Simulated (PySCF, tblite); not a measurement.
**ZnHO₂−, a cluster model of a defect (zinc hydroxide): infrared bands, NMR shifts, core binding energies and electronic excitations**

Aim: the infrared bands, NMR shifts, core binding energies and electronic excitations of `[O-][Zn][OH]`. It is drawn as: deprotonated.

Programs: tblite 0.8.0 and PySCF 2.14.0. All values are calculated, for the isolated system unless a continuum is named. Atoms count from 0, parts from 1.

### 1 The system as given

4 atoms, charge -1, multiplicity 1; geometry: distance geometry start.

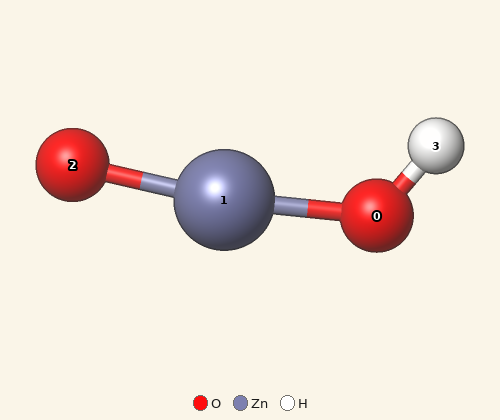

The starting geometry (oxygen red, zinc blue, hydrogen white), atoms numbered.

### 2 Relaxing the cluster with GFN2-xTB

The job: settings as JSON, then the geometry in Å.

```
{"job": {"kind": "relax", "xc": "GFN2-xTB", "basis": "xTB"}, "charge": -1, "multiplicity": 1}
O     -0.882605    -1.990166     0.516941
Zn     0.519448    -1.590967     1.209468
O      2.019397    -1.424455     1.854977
H     -1.365062    -2.811479     0.706088
```

Method: GFN2-xTB geometry optimisation, gas phase.

Command:

```console
$ OMP_NUM_THREADS=1 python cluster_run.py task.json out
```

One launch serves the whole session: the jobs run in the order shown.

The log of the run:

```text
step      E/eV     max force
  0    -254.26685    3.388
  1    -254.42109    1.486
  2    -254.50079    1.093
  3    -254.58046    0.658
  4    -254.60151    0.321
  5    -254.60448    0.081
  6    -254.60470    0.055
  7    -254.60484    0.059
  8    -254.60539    0.111
  9    -254.60635    0.167
 10    -254.60822    0.274
 11    -254.61053    0.337
 12    -254.61367    0.280
 13    -254.61620    0.119
 14    -254.61663    0.108
 15    -254.61682    0.049
 16    -254.61693    0.041
 17    -254.61706    0.067
 18    -254.61720    0.072
 19    -254.61741    0.064
 20    -254.61761    0.032
 21    -254.61770    0.017
 22    -254.61772    0.014
 23    -254.61773    0.013
 24    -254.61775    0.014
 25    -254.61780    0.019
 26    -254.61790    0.023
 27    -254.61801    0.021
 28    -254.61808    0.009
 29    -254.61809    0.002
```

Relaxation path:

```csv
step,energy from step 0 (eV),largest force (eV/Å)
0,0.0000,3.3874
1,-0.1542,1.4867
2,-0.2339,1.0929
3,-0.3136,0.6577
4,-0.3347,0.3206
5,-0.3376,0.0810
6,-0.3379,0.0549
7,-0.3380,0.0587
8,-0.3385,0.1106
9,-0.3395,0.1673
10,-0.3414,0.2740
11,-0.3437,0.3368
12,-0.3468,0.2796
13,-0.3493,0.1187
14,-0.3498,0.1084
15,-0.3500,0.0493
16,-0.3501,0.0410
17,-0.3502,0.0671
18,-0.3503,0.0716
19,-0.3506,0.0633
20,-0.3508,0.0318
21,-0.3509,0.0177
22,-0.3509,0.0145
23,-0.3509,0.0136
24,-0.3509,0.0137
25,-0.3509,0.0185
26,-0.3510,0.0229
27,-0.3512,0.0212
28,-0.3512,0.0091
29,-0.3512,0.0024
```

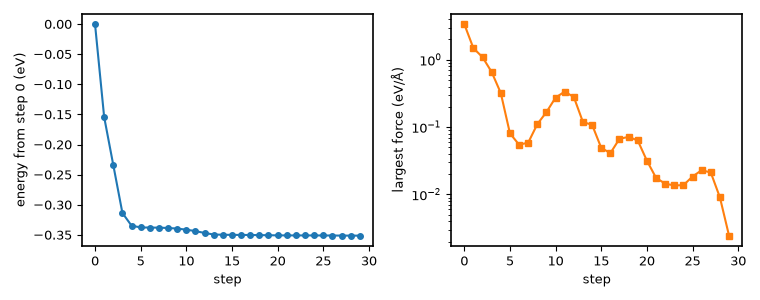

Energy and force, step by step.

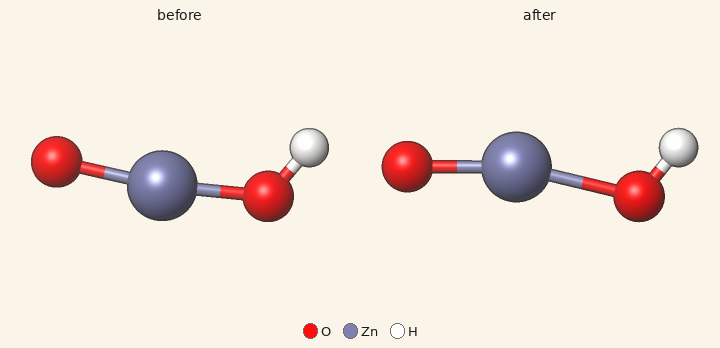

Before and after, at one scale.

Distances of close pairs at the start and the end, largest changes first:

```csv
bond,before (Å),after (Å),change (Å)
O0–Zn1,1.614,1.911,+0.297
O0–H3,0.971,0.954,-0.017
Zn1–O2,1.641,1.651,+0.009
```

### 3 Infrared spectrum: GFN2-xTB

The job: settings as JSON, then the geometry in Å.

```
{"job": {"kind": "ir", "xc": "GFN2-xTB", "basis": "xTB"}, "charge": -1, "multiplicity": 1}
O     -1.102334    -0.028067    -0.610087
Zn     0.594340     0.179962     0.243587
O      2.059420     0.698854     0.799818
H     -1.551427    -0.850750    -0.433318
```

With the program's defaults for keys left out, this is: GFN2-xTB harmonic vibrations, gas phase.

The log of the run:

```text
mode    cm-1     km/mol
  1      67.5     47.73
  2      95.6      7.27
  3     306.4     81.82
  4     546.7    121.78
  5     610.5     73.93
  6    3702.0     46.69
```

The strongest bands and the atoms that carry them:

```csv
cm⁻¹,km/mol,atoms
68,47.7,"O2 40 %, Zn1 33 %, O0 24 %"
96,7.3,"H3 63 %, O2 20 %, Zn1 15 %"
306,81.8,"O0 81 %, Zn1 12 %"
547,121.8,H3 89 %
610,73.9,"O2 74 %, Zn1 22 %"
3702,46.7,H3 94 %
```

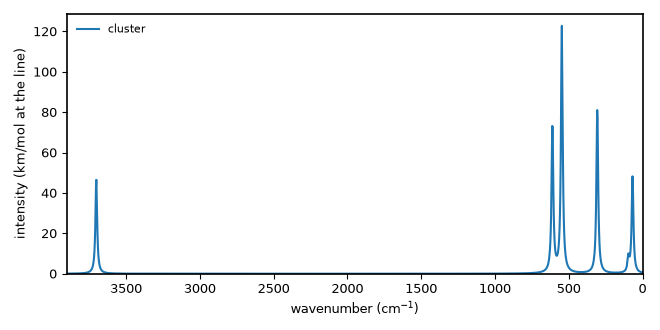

Infrared spectrum, unscaled, lines 14 cm⁻¹ wide.

### 4 Relaxing the molecule at PBE0-D3(BJ)/def2-SVP

The job: settings as JSON, then the geometry in Å.

```
{"job": {"xc": "PBE0", "basis": "def2-SVP", "d3": "d3bj", "grid": 1, "kind": "geom"}, "charge": -1, "multiplicity": 1}
O     -1.102334    -0.028067    -0.610087
Zn     0.594340     0.179962     0.243587
O      2.059420     0.698854     0.799818
H     -1.551427    -0.850750    -0.433318
```

The log of the run:

```text
step   0  E = -1929.62657141  max force = 0.044041
step   1  E = -1929.62959741  max force = 0.031065
step   2  E = -1929.63093119  max force = 0.004996
step   3  E = -1929.63112703  max force = 0.001247
step   4  E = -1929.63119096  max force = 0.002000
step   5  E = -1929.63120610  max force = 0.000854
step   6  E = -1929.63120962  max force = 0.000290
optimisation converged
```

Run time: 8.9 s. Hardware: 1 thread of Arm Neoverse V2, shared host; peak memory 0.29 GiB.

The steps of the relaxation:

| step | energy from step 0 (eV) | largest force component (eV/Å) |
| --- | --- | --- |
| 0 | 0.0000 | 2.2647 |
| 1 | -0.0823 | 1.5974 |
| 2 | -0.1186 | 0.2569 |
| 3 | -0.1240 | 0.0641 |
| 4 | -0.1257 | 0.1028 |
| 5 | -0.1261 | 0.0439 |
| 6 | -0.1262 | 0.0149 |

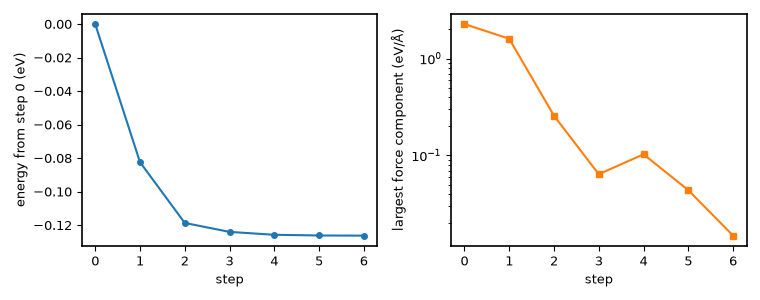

Energy and largest force along the relaxation.

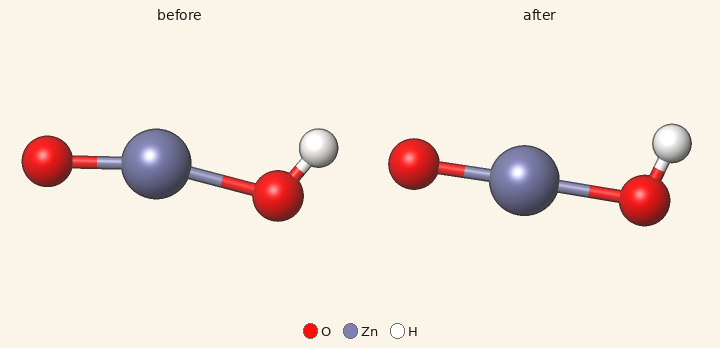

The geometry before (left) and after (right).

Close pairs (by a distance rule), those that changed most:

```
  bond  before (Å)  after (Å)  change (Å)
O0–Zn1       1.911      1.849      -0.062
Zn1–O2       1.651      1.692      +0.041
 O0–H3       0.954      0.964      +0.010
```

The end geometry stands in the next job.

```csv
at the end point,value
"rotational constants (GHz, main isotopes)","629.0, 4.822, 4.785"
```

### 5 Shielding tensors: PBE0/pcSseg-1

The job: settings as JSON, then the geometry in Å.

```
{"job": {"kind": "nmr", "xc": "PBE0", "basis": "pcSseg-1"}, "charge": -1, "multiplicity": 1}
O     -1.149426    -0.038514    -0.604978
Zn     0.515559     0.306027     0.120580
O      2.040250     0.644087     0.771832
H     -1.406381    -0.911609    -0.287442
```

Level: GIAO PBE0/pcSseg-1 NMR shielding, non-relativistic, gas phase.

The log of the run:

```text
coarse grid: 20272 points
cycle   1  E = -1929.3454698752  dE = -1.334e-02  |g| = 1.724e+00  |ddm| = 2.134e+00
cycle   2  E = -1924.5524515719  dE =  4.793e+00  |g| = 4.371e+00  |ddm| = 4.207e+00
cycle   3  E = -1929.5503930387  dE = -4.998e+00  |g| = 1.104e+00  |ddm| = 3.971e+00
cycle   4  E = -1929.7904891015  dE = -2.401e-01  |g| = 3.869e-01  |ddm| = 8.968e-01
cycle   5  E = -1929.8124147999  dE = -2.193e-02  |g| = 6.565e-02  |ddm| = 2.142e-01
cycle   6  E = -1929.8124955471  dE = -8.075e-05  |g| = 6.701e-02  |ddm| = 5.170e-02
cycle   7  E = -1929.8131119617  dE = -6.164e-04  |g| = 1.506e-02  |ddm| = 2.919e-02
cycle   8  E = -1929.8131595808  dE = -4.762e-05  |g| = 2.000e-03  |ddm| = 1.122e-02
cycle   9  E = -1929.8131602792  dE = -6.984e-07  |g| = 2.025e-04  |ddm| = 1.477e-03
final grid: 40832 points
cycle  10  E = -1929.8131240681  dE = -6.093e-09  |g| = 3.617e-04  |ddm| = 4.608e-04
cycle  11  E = -1929.8131239942  dE =  7.394e-08  |g| = 8.830e-04  |ddm| = 6.220e-04
cycle  12  E = -1929.8131240829  dE = -8.869e-08  |g| = 5.156e-05  |ddm| = 4.334e-04
cycle  13  E = -1929.8131240831  dE = -2.506e-10  |g| = 2.247e-05  |ddm| = 3.923e-05
converged SCF energy = -1929.8131240831

GIAO shielding tensors (ppm)
atom      isotropic    diamagn.    paramagn.     s11        s22        s33       span
  0 O      357.131     388.310     -31.180    336.598    345.147    389.647     53.048
  1 Zn    1507.268    2524.341   -1017.073    994.929   1005.288   2521.588   1526.659
  2 O      266.100     394.676    -128.575    180.252    197.265    420.784    240.533
  3 H       34.001      32.997       1.004     25.319     28.424     48.259     22.940
```

Wall time 4 s (1 thread of Arm Neoverse V2, shared host); peak memory 0.36 GiB.

Shifts follow as δ = σ(reference) − σ, with reference shieldings (ppm) from runs at the same level and on the same kind of geometry: $^{1}$H TMS 31.27, $^{17}$O H2O 334.6. The references are single molecules in the gas phase, so shifts against H2O, NH3, PH3, H3PO4 or CFCl3 are not on the usual liquid scales and can be off by tens of ppm.

```csv
atoms,environment,σ (ppm),δ (ppm)
H3,hydrogen on an oxygen bonded to Zn,34.00,-2.73
O2,oxygen bonded to Zn,266.1,68.5
O0,"oxygen bonded to Zn, H",357.1,-22.6
Zn1,Zn bonded to 2 O,1507,–
```

The run also stored atomic charges by several schemes (e):

```
atoms  Mulliken    IAO  Hirshfeld  ESP fit
   O0     -0.76  -1.08      -0.53    -0.86
  Zn1      0.59   1.26       0.24     0.62
   O2     -1.01  -1.47      -0.79    -1.05
```

Mulliken charges:

| atom | value (e) |
| --- | --- |
| O0 | -0.76 |
| Zn1 | 0.59 |
| O2 | -1.01 |
| H3 | 0.18 |

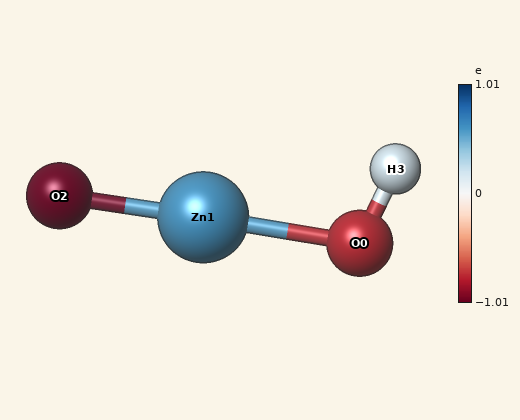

Mulliken charges, as colours on the atoms.

Mayer bond orders: O0–Zn1 0.64, Zn1–O2 1.47.

### 6 X-ray photoelectron lines: SCAN, X2C

The job: settings as JSON, then the geometry in Å.

```
{"job": {"kind": "xps", "holes": 4}, "charge": -1, "multiplicity": 1}
O     -1.149426    -0.038514    -0.604978
Zn     0.515559     0.306027     0.120580
O      2.040250     0.644087     0.771832
H     -1.406381    -0.911609    -0.287442
```

Level: delta-SCF UKS SCAN, pcX-2 on the ionised atom, pcseg-1 elsewhere, spin-free X2C.

The log of the run:

```text
ground state, core basis on atom 0 (O), 95 functions
  cycle   1  E = -1942.87455433  |g| = 1.80e+00
  cycle   2  E = -1936.35164131  |g| = 4.21e+00
  cycle   3  E = -1942.88984475  |g| = 1.58e+00
  cycle   4  E = -1943.42898888  |g| = 3.54e-01
  cycle   5  E = -1943.45135550  |g| = 2.85e-01
  cycle   6  E = -1943.46281862  |g| = 7.60e-02
  cycle   7  E = -1943.46385082  |g| = 1.08e-02
  cycle   8  E = -1943.46386971  |g| = 3.61e-03
  cycle   9  E = -1943.46387202  |g| = 1.44e-03
  cycle  10  E = -1943.46387257  |g| = 4.43e-04
  E(ground) = -1943.65063633 Eh
hole in O 1s of atom 0
  cycle   1  E = -1923.09211463  |g| = 2.22e+00
  cycle   2  E = -1919.08178418  |g| = 3.20e+00
  cycle   3  E = -1922.69458578  |g| = 1.59e+00
  cycle   4  E = -1923.85006153  |g| = 4.19e-01
  cycle   5  E = -1923.89256016  |g| = 2.54e-01
  cycle   6  E = -1923.90822877  |g| = 1.26e-01
  cycle   7  E = -1923.91342259  |g| = 2.13e-02
  cycle   8  E = -1923.91358222  |g| = 6.73e-03
  cycle   9  E = -1923.91360176  |g| = 1.52e-03
  cycle  10  E = -1923.91360466  |g| = 4.73e-04
  E(ion) = -1924.10291542 Eh   <S^2> = 0.7667   hole on atom = 1.000   binding energy = 531.921 eV
ground state, core basis on atom 2 (O), 95 functions
  cycle   1  E = -1943.47384767  |g| = 1.08e-01
  cycle   2  E = -1943.46898530  |g| = 1.65e-01
  cycle   3  E = -1943.47228346  |g| = 1.05e-01
  cycle   4  E = -1943.47426269  |g| = 3.41e-02
  cycle   5  E = -1943.47447918  |g| = 2.60e-03
  cycle   6  E = -1943.47447917  |g| = 1.69e-03
  cycle   7  E = -1943.47448029  |g| = 5.00e-04
  cycle   8  E = -1943.47447978  |g| = 4.87e-05
  E(ground) = -1943.66077064 Eh
hole in O 1s of atom 2
  cycle   1  E = -1923.20619559  |g| = 2.24e+00
  cycle   2  E = -1922.64492411  |g| = 2.33e+00
  cycle   3  E = -1923.97100975  |g| = 5.40e-01
  cycle   4  E = -1923.90205328  |g| = 6.40e-01
  cycle   5  E = -1924.06959843  |g| = 7.32e-02
  cycle   6  E = -1924.07086440  |g| = 5.43e-02
  cycle   7  E = -1924.07177123  |g| = 7.13e-03
  cycle   8  E = -1924.07179377  |g| = 1.61e-03
  cycle   9  E = -1924.07179405  |g| = 4.75e-04
  E(ion) = -1924.25992563 Eh   <S^2> = 0.7702   hole on atom = 1.000   binding energy = 527.924 eV
```

It took 3.4 s on 1 thread of Arm Neoverse V2, shared host; peak memory 0.36 GiB.

The holes in one table. −ε is the ground-state orbital energy:

| hole | stands for | environment | ΔSCF (eV) | −ε (eV) | ⟨S²⟩ |
| --- | --- | --- | --- | --- | --- |
| O1s on O0 | O0 | oxygen bonded to Zn, H | 531.92 | 510.3 | 0.767 |
| O1s on O2 | O2 | oxygen bonded to Zn | 527.92 | 507.5 | 0.770 |

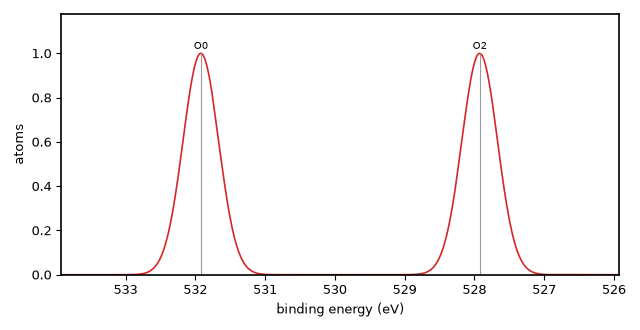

The O1s photoelectron lines, weighted by the number of atoms. Lines are broadened to a width of 0.60 eV (Gaussian).

(Continued in part 2 of 2.)
